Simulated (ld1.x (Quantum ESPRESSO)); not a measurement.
# Run report: Hg, pseudopotential generation

System: mercury (Hg, Z = 80), core [Xe] 4f14, reference valence 5d10 6s2 6p0, valence charge 12.
Method: RRKJ potential, PBE, scalar-relativistic, made with ld1.x (Quantum ESPRESSO) 7.5.

## The input
```
 &input
   title='Hg', zed=80., rel=1, dft='PBE', iswitch=3,
   config='[Xe] 4f14 5d10 5f-2 6s2 6p0',
   nld=4, rlderiv=3.20, eminld=-3.0, emaxld=5.0, deld=0.02
 /
 &inputp
   pseudotype=2, tm=.false., lloc=0,
   nlcc=.false.,
   file_pseudopw='Hg.UPF', file_wfcaegen='ae.wfc', file_wfcncgen='nc.wfc', file_beta='beta', file_chi='chi'
 /
4
6P  2  1   0.00   0.00  2.95  2.95  0.0
5D  3  2  10.00   0.00  1.30  1.30  0.0
5F  4  3  -2.00   0.30  2.55  2.55  0.0
6S  1  0   2.00   0.00  1.80  1.80  0.0
 &test
   configts(1)='5d10 6s2 6p0'
 /
```

Launched with:
```bash
ld1.x < Hg.in > Hg.out
```

## Output
```
     Program LD1 v.7.5
     --------------------------- All-electron run ----------------------------

     Hg
     scalar relativistic calculation

     atomic number is 80.00
     dft =PBE   lsd =0 sic =0 latt =0  beta=0.20 tr2=1.0E-14
     Exchange-correlation= PBE
                           (   1   4   3   4   0   0   0)
     mesh =1279 r(mesh) =  98.78773 a.u. xmin = -7.00 dx = 0.01250
     1 Ry =  13.60569312 eV, c = 137.03599908

     n l     nl                  e(Ry)          e(Ha)          e(eV)
     1 0     1S 1( 2.00)     -6114.2189     -3057.1094    -83188.1858
     2 0     2S 1( 2.00)     -1083.6157      -541.8078    -14743.3425
     2 1     2P 1( 6.00)      -934.2430      -467.1215    -12711.0234
     3 0     3S 1( 2.00)      -257.1447      -128.5723     -3498.6314
     3 1     3P 1( 6.00)      -213.9981      -106.9990     -2911.5919
     4 0     4S 1( 2.00)       -56.5392       -28.2696      -769.2548
     4 1     4P 1( 6.00)       -42.3970       -21.1985      -576.8407
     3 2     3D 1(10.00)      -168.6586       -84.3293     -2294.7168
     5 0     5S 1( 2.00)        -8.6862        -4.3431      -118.1816
     5 1     5P 1( 6.00)        -4.8888        -2.4444       -66.5152
     4 2     4D 1(10.00)       -25.6322       -12.8161      -348.7442
     4 3     4F 1(14.00)        -7.0476        -3.5238       -95.8877
     5 2     5D 1(10.00)        -0.7247        -0.3624        -9.8601
     6 0     6S 1( 2.00)        -0.5010        -0.2505        -6.8165
     6 1     6P 1( 0.00)        -0.0769        -0.0384        -1.0459

     final scf error:  8.0E-15 reached in  36 iterations

     Etot =  -39245.432733 Ry,  -19622.716367 Ha, -533961.314250 eV

     Ekin =   44069.436886 Ry,   22034.718443 Ha,  599595.234369 eV
     Encl =  -97785.010459 Ry,  -48892.505229 Ha,-1330432.844334 eV
     Eh   =   15210.777881 Ry,    7605.388940 Ha,  206953.176010 eV
     Exc  =    -740.637041 Ry,    -370.318520 Ha,  -10076.880295 eV

     normalization and overlap integrals

     s(1S/1S) =  1.000000  <r> =   0.0166  <r2> =    0.0004  r(max) =   0.0102
     s(2S/2S) =  1.000000  <r> =   0.0699  <r2> =    0.0058  r(max) =   0.0589
     s(2P/2P) =  1.000000  <r> =   0.0633  <r2> =    0.0049  r(max) =   0.0488
     s(3S/3S) =  1.000000  <r> =   0.1806  <r2> =    0.0373  r(max) =   0.1662
     s(3P/3P) =  1.000000  <r> =   0.1821  <r2> =    0.0385  r(max) =   0.1662
     s(4S/4S) =  1.000000  <r> =   0.3992  <r2> =    0.1798  r(max) =   0.3746
     s(4P/4P) =  1.000000  <r> =   0.4254  <r2> =    0.2057  r(max) =   0.3938
     s(3D/3D) =  1.000000  <r> =   0.1650  <r2> =    0.0319  r(max) =   0.1361
     s(5S/5S) =  1.000000  <r> =   0.9014  <r2> =    0.9114  r(max) =   0.8232
     s(5P/5P) =  1.000000  <r> =   1.0396  <r2> =    1.2223  r(max) =   0.9328
     s(4D/4D) =  1.000000  <r> =   0.4489  <r2> =    0.2327  r(max) =   0.4037
     s(4F/4F) =  1.000000  <r> =   0.4825  <r2> =    0.2810  r(max) =   0.3653
     s(5D/5D) =  1.000000  <r> =   1.4992  <r2> =    2.6878  r(max) =   1.1682
     s(6S/6S) =  1.000000  <r> =   2.6974  <r2> =    8.3850  r(max) =   2.2100
     s(6P/6P) =  1.000000  <r> =   4.5917  <r2> =   25.5296  r(max) =   3.3383

     ------------------------ End of All-electron run ------------------------

     --------------------- Generating NC pseudopotential ---------------------

      Generating local pot.: lloc=0, matching radius rcloc =   1.8000

      Wfc   6P  rcut= 2.983  Estimated cut-off energy=       19.38 Ry
     l=   1 Node at 0.27402755
      This function has    1 nodes for 0 < r <    2.983

 %%%%%%%%%%%%%%%%%%%%%%%%%%%%%%%%%%%%%%%%%%%%%%%%%%%%%%%%%%%%%%%%%%%%%%%%%%%%%%
     Error in routine compute_phi (1):
     phi has nodes before r_c
 %%%%%%%%%%%%%%%%%%%%%%%%%%%%%%%%%%%%%%%%%%%%%%%%%%%%%%%%%%%%%%%%%%%%%%%%%%%%%%

     stopping ...
```

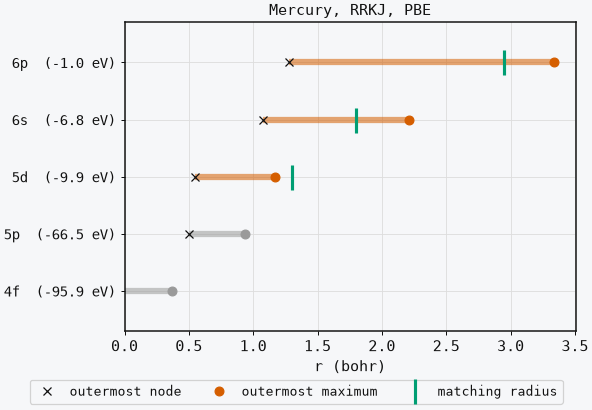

Figure 1. Outer shells of the all-electron reference atom: each bar runs from the outermost node (or the nucleus) to the outermost maximum of u(r); the tick is the radius chosen for the pseudo-wave. Shells without a tick have no pseudo-wave of their own. Levels, nodes and maxima are from ld1.x, scalar-relativistic.

- Radii against the shells: 5d: 1.30 bohr, outside the maximum; 6s: 1.80 bohr, between node and maximum; 6p: 2.95 bohr, between node and maximum.

## What the run reported

```tsv
quantity	value
outcome	ended with an error
hardware	1 CPU thread, shared host
```

## What went wrong

The generator stopped with the message “compute_phi: phi has nodes before r_c”. In words: the RRKJ expansion in Bessel functions gave a pseudo-wave with a node inside its radius.

Run time: the calculation behind this lasted 0.18 s of wall time on one thread (processor not recorded).
